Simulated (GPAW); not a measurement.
**SiHClO: molecular dynamics**

System: SiHClO.
Method: PBE/real-space grid, dispersion D3(0), scalar-relativistic datasets (GPAW 26.7.0).

The geometry comes from this level: PBE0-D4/def2-TZVP.

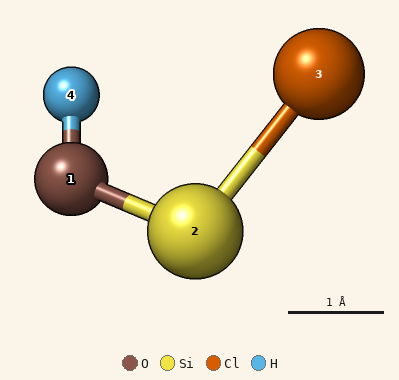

*The structure as given in the input (ball-and-stick view, seen at a tilt; atoms are numbered from 1 in the order of the input).*

Bond lengths as drawn: Cl–Si 2.11 Å, H–O 0.96 Å and O–Si 1.64 Å.

Input (mol_md.py):
```python
import numpy as np
from ase import units
from ase.calculators.mixing import SumCalculator
from ase.io.zmatrix import parse_zmatrix
from ase.md.velocitydistribution import MaxwellBoltzmannDistribution, Stationary, ZeroRotation
from ase.md.verlet import VelocityVerlet
from dftd3.ase import DFTD3
from gpaw import GPAW

# Structure
atoms = parse_zmatrix("""
O
Si 1 1.636709
Cl 2 2.110468 1 101.28075
H 1 0.962827 2 120.37708 3 -0.02597
""")
atoms.center(vacuum=4.5)

# GPAW settings
calc = GPAW(mode="fd",
            h=0.15,
            xc="PBE",
            eigensolver={"name": "ppcg", "niter": 2},
            maxiter=60,
            setups={"Cl": "v3"},
            symmetry="off",
            txt="mol.txt")
atoms.calc = SumCalculator([DFTD3(method="PBE", damping="d3zero"), calc])

rng = np.random.default_rng(160)
MaxwellBoltzmannDistribution(atoms, temperature_K=500, rng=rng)
Stationary(atoms)
ZeroRotation(atoms)
dyn = VelocityVerlet(atoms, timestep=0.5 * units.fs, trajectory="md.traj", logfile="-")
dyn.run(20)
```

Hardware: 1 thread of Intel Xeon @ 2.50GHz (Skylake/Cascade Lake), 12 GiB of memory available, shared host.

Command:
```bash
python3 mol_md.py
```

The program's output:
```
DeprecationWarning: Use thermalize_momenta
Time[ps]      Etot[eV]     Epot[eV]     Ekin[eV]    T[K]
0.0000         -18.8646     -19.1233       0.2587   500.3
0.0005         -18.8647     -19.1315       0.2668   516.0
0.0010         -18.8647     -19.1370       0.2722   526.5
0.0015         -18.8647     -19.1390       0.2743   530.5
0.0020         -18.8647     -19.1374       0.2726   527.3
0.0025         -18.8647     -19.1320       0.2674   517.1
0.0030         -18.8646     -19.1238       0.2592   501.3
0.0035         -18.8645     -19.1139       0.2493   482.2
0.0040         -18.8645     -19.1032       0.2388   461.8
0.0045         -18.8645     -19.0925       0.2280   441.0
0.0050         -18.8645     -19.0816       0.2170   419.8
0.0055         -18.8646     -19.0700       0.2054   397.3
0.0060         -18.8646     -19.0573       0.1927   372.7
0.0065         -18.8646     -19.0430       0.1784   345.0
0.0070         -18.8645     -19.0270       0.1624   314.1
0.0075         -18.8645     -19.0098       0.1453   281.0
0.0080         -18.8644     -18.9926       0.1282   248.0
0.0085         -18.8643     -18.9769       0.1125   217.6
0.0090         -18.8644     -18.9634       0.0990   191.4
0.0095         -18.8644     -18.9521       0.0877   169.6
0.0100         -18.8645     -18.9426       0.0781   151.1
```

Trajectory as extended XYZ (Å, eV, eV/Å), 21 frames, from step=0 to step=20:
```
4
Properties=species:S:1:pos:R:3:forces:R:3 step=0 time_fs=0.0 energy=-19.12327 temperature=500.3
O     4.9869    4.5000    4.5000   -0.5516  -0.5406   0.0006
Si    6.6236    4.5000    4.5000    0.7717  -0.2932  -0.0002
Cl    7.0364    6.5697    4.5000    0.1367   0.2632  -0.0016
H     4.5000    5.3306    4.5004   -0.3093   0.4960  -0.0003
4
Properties=species:S:1:pos:R:3:forces:R:3 step=1 time_fs=0.5 energy=-19.13146 temperature=516.0
O     4.9801    4.4971    4.5004   -0.3554  -0.3953  -0.0033
Si    6.6260    4.4998    4.4999    0.5281  -0.2871   0.0028
Cl    7.0374    6.5709    4.5000    0.1132   0.2412  -0.0027
H     4.5072    5.3393    4.4961   -0.2497   0.3671   0.0065
4
Properties=species:S:1:pos:R:3:forces:R:3 step=2 time_fs=1.0 energy=-19.13695 temperature=526.5
O     4.9733    4.4942    4.5008   -0.2139  -0.1950  -0.0087
Si    6.6285    4.4995    4.4998    0.2942  -0.2806   0.0060
Cl    7.0383    6.5722    4.5001    0.0912   0.2224  -0.0038
H     4.5139    5.3488    4.4919   -0.1620   0.1789   0.0129
4
Properties=species:S:1:pos:R:3:forces:R:3 step=3 time_fs=1.5 energy=-19.13903 temperature=530.5
O     4.9664    4.4912    4.5011   -0.0937   0.0439  -0.0169
Si    6.6310    4.4992    4.4996    0.0712  -0.2740   0.0093
Cl    7.0393    6.5735    4.5001    0.0701   0.2049  -0.0049
H     4.5201    5.3588    4.4876   -0.0607  -0.0423   0.0157
4
Properties=species:S:1:pos:R:3:forces:R:3 step=4 time_fs=2.0 energy=-19.13737 temperature=527.3
O     4.9595    4.4883    4.5015    0.0292   0.2954  -0.0274
Si    6.6335    4.4989    4.4995   -0.1402  -0.2675   0.0126
Cl    7.0402    6.5747    4.5002    0.0503   0.1886  -0.0060
H     4.5262    5.3687    4.4834    0.0353  -0.2725   0.0220
4
Properties=species:S:1:pos:R:3:forces:R:3 step=5 time_fs=2.5 energy=-19.13205 temperature=517.1
O     4.9526    4.4854    4.5019    0.1781   0.5336  -0.0374
Si    6.6360    4.4986    4.4994   -0.3395  -0.2613   0.0159
Cl    7.0412    6.5760    4.5002    0.0319   0.1727  -0.0071
H     4.5324    5.3779    4.4793    0.1078  -0.4880   0.0282
4
Properties=species:S:1:pos:R:3:forces:R:3 step=6 time_fs=3.0 energy=-19.12381 temperature=501.3
O     4.9458    4.4826    4.5022    0.3456   0.7220  -0.0507
Si    6.6384    4.4982    4.4993   -0.5261  -0.2557   0.0192
Cl    7.0422    6.5773    4.5003    0.0149   0.1561  -0.0082
H     4.5389    5.3860    4.4752    0.1583  -0.6595   0.0397
4
Properties=species:S:1:pos:R:3:forces:R:3 step=7 time_fs=3.5 energy=-19.11386 temperature=482.2
O     4.9390    4.4798    4.5026    0.5121   0.8463  -0.0635
Si    6.6409    4.4978    4.4992   -0.6996  -0.2508   0.0225
Cl    7.0431    6.5787    4.5003   -0.0010   0.1388  -0.0093
H     4.5457    5.3924    4.4713    0.1763  -0.7777   0.0504
4
Properties=species:S:1:pos:R:3:forces:R:3 step=8 time_fs=4.0 energy=-19.10323 temperature=461.8
O     4.9322    4.4772    4.5029    0.6879   0.9099  -0.0756
Si    6.6432    4.4974    4.4990   -0.8601  -0.2464   0.0259
Cl    7.0441    6.5800    4.5004   -0.0166   0.1206  -0.0103
H     4.5529    5.3970    4.4674    0.1618  -0.8283   0.0605
4
Properties=species:S:1:pos:R:3:forces:R:3 step=9 time_fs=4.5 energy=-19.09255 temperature=441.0
O     4.9256    4.4748    4.5033    0.8914   0.9233  -0.0887
Si    6.6455    4.4970    4.4989   -1.0071  -0.2428   0.0293
Cl    7.0450    6.5813    4.5004   -0.0296   0.1018  -0.0114
H     4.5606    5.3997    4.4637    0.1158  -0.8094   0.0661
4
Properties=species:S:1:pos:R:3:forces:R:3 step=10 time_fs=5.0 energy=-19.08158 temperature=419.8
O     4.9191    4.4725    4.5036    1.1210   0.8809  -0.0963
Si    6.6477    4.4965    4.4988   -1.1412  -0.2394   0.0326
Cl    7.0460    6.5827    4.5005   -0.0416   0.0817  -0.0126
H     4.5685    5.4003    4.4602    0.0424  -0.7263   0.0698
4
Properties=species:S:1:pos:R:3:forces:R:3 step=11 time_fs=5.5 energy=-19.06996 temperature=397.3
O     4.9128    4.4703    4.5039    1.3514   0.7682  -0.0944
Si    6.6498    4.4961    4.4987   -1.2628  -0.2361   0.0360
Cl    7.0470    6.5840    4.5005   -0.0528   0.0597  -0.0138
H     4.5765    5.3993    4.4568   -0.0494  -0.5795   0.0674
4
Properties=species:S:1:pos:R:3:forces:R:3 step=12 time_fs=6.0 energy=-19.05726 temperature=372.7
O     4.9067    4.4682    4.5042    1.5676   0.5951  -0.0840
Si    6.6518    4.4956    4.4986   -1.3724  -0.2323   0.0394
Cl    7.0479    6.5854    4.5006   -0.0634   0.0359  -0.0149
H     4.5844    5.3969    4.4536   -0.1500  -0.3794   0.0586
4
Properties=species:S:1:pos:R:3:forces:R:3 step=13 time_fs=6.5 energy=-19.04298 temperature=345.0
O     4.9008    4.4663    4.5045    1.7868   0.3812  -0.0669
Si    6.6537    4.4951    4.4985   -1.4711  -0.2278   0.0428
Cl    7.0489    6.5867    4.5006   -0.0735   0.0100  -0.0161
H     4.5919    5.3935    4.4505   -0.2612  -0.1394   0.0485
4
Properties=species:S:1:pos:R:3:forces:R:3 step=14 time_fs=7.0 energy=-19.02695 temperature=314.1
O     4.8952    4.4643    4.5047    1.9985   0.1552  -0.0506
Si    6.6554    4.4946    4.4984   -1.5595  -0.2220   0.0461
Cl    7.0498    6.5881    4.5006   -0.0827  -0.0166  -0.0172
H     4.5988    5.3898    4.4475   -0.3690   0.1111   0.0387
4
Properties=species:S:1:pos:R:3:forces:R:3 step=15 time_fs=7.5 energy=-19.00977 temperature=281.0
O     4.8899    4.4624    4.5050    2.1862  -0.0440  -0.0396
Si    6.6570    4.4940    4.4983   -1.6387  -0.2145   0.0493
Cl    7.0507    6.5894    4.5007   -0.0904  -0.0427  -0.0185
H     4.6048    5.3864    4.4446   -0.4611   0.3384   0.0273
4
Properties=species:S:1:pos:R:3:forces:R:3 step=16 time_fs=8.0 energy=-18.99263 temperature=248.0
O     4.8849    4.4605    4.5052    2.3291  -0.1928  -0.0344
Si    6.6585    4.4935    4.4982   -1.7097  -0.2050   0.0524
Cl    7.0517    6.5908    4.5007   -0.0968  -0.0687  -0.0197
H     4.6098    5.3838    4.4418   -0.5287   0.5084   0.0172
4
Properties=species:S:1:pos:R:3:forces:R:3 step=17 time_fs=8.5 energy=-18.97687 temperature=217.6
O     4.8803    4.4586    4.5055    2.4270  -0.2640  -0.0364
Si    6.6598    4.4929    4.4981   -1.7735  -0.1931   0.0554
Cl    7.0526    6.5921    4.5008   -0.1030  -0.0948  -0.0211
H     4.6134    5.3824    4.4391   -0.5653   0.5944   0.0119
4
Properties=species:S:1:pos:R:3:forces:R:3 step=18 time_fs=9.0 energy=-18.96337 temperature=191.4
O     4.8760    4.4566    4.5057    2.4855  -0.2397  -0.0442
Si    6.6610    4.4923    4.4981   -1.8309  -0.1787   0.0580
Cl    7.0535    6.5935    4.5008   -0.1090  -0.1204  -0.0224
H     4.6157    5.3825    4.4363   -0.5682   0.5846   0.0119
4
Properties=species:S:1:pos:R:3:forces:R:3 step=19 time_fs=9.5 energy=-18.95214 temperature=169.6
O     4.8721    4.4546    4.5060    2.5143  -0.1202  -0.0570
Si    6.6620    4.4917    4.4980   -1.8828  -0.1618   0.0605
Cl    7.0544    6.5948    4.5008   -0.1151  -0.1460  -0.0237
H     4.6167    5.3839    4.4336   -0.5422   0.4811   0.0190
4
Properties=species:S:1:pos:R:3:forces:R:3 step=20 time_fs=10.0 energy=-18.94263 temperature=151.1
O     4.8686    4.4526    4.5062    2.5232   0.0756  -0.0758
Si    6.6628    4.4910    4.4979   -1.9295  -0.1424   0.0627
Cl    7.0553    6.5961    4.5009   -0.1223  -0.1725  -0.0252
H     4.6163    5.3865    4.4310   -0.4920   0.3019   0.0326
```

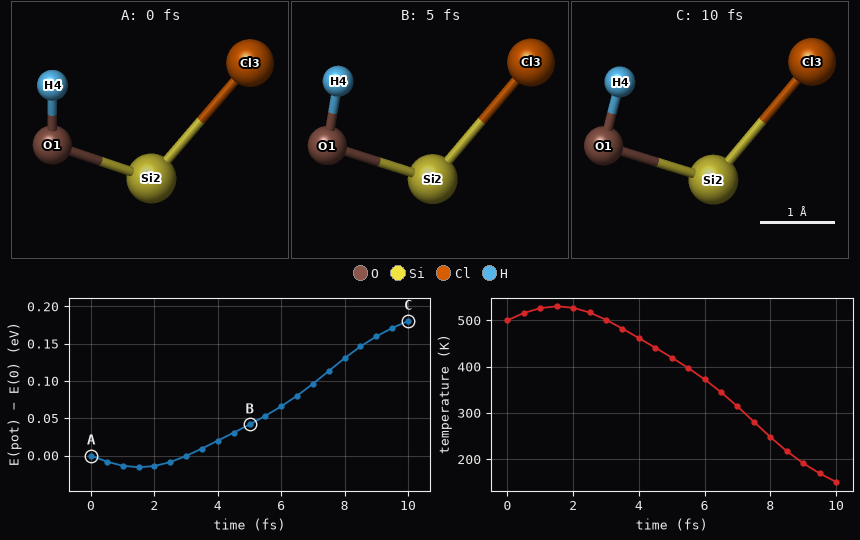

*Frames of the molecular dynamics (ball-and-stick, seen at a tilt) above the curves, on which the letters mark them.*

The trajectory kept here has 21 frames over 10 fs. The temperature starts at 500 K, ranges from 151 to 531 K and averages 283 K over the second half. The potential energy ends 0.181 eV above its first value. After an unweighted best fit of the last frame on the first, the root-mean-square displacement is 0.09 Å.

Summary:

| quantity | value |
| --- | --- |
| outcome | finished |
| mean temperature over the second half | 283 K |
| trajectory | 21 frames kept, 10 fs |
| wall time | 8.2 min |
| peak memory | 0.83 GiB |

Settings noted for this run: h set to 0.15 (from 0.22); setups set to {"Cl": "v3"}; solver set to ppcg; niter set to 2. So short a trajectory is not equilibrated.
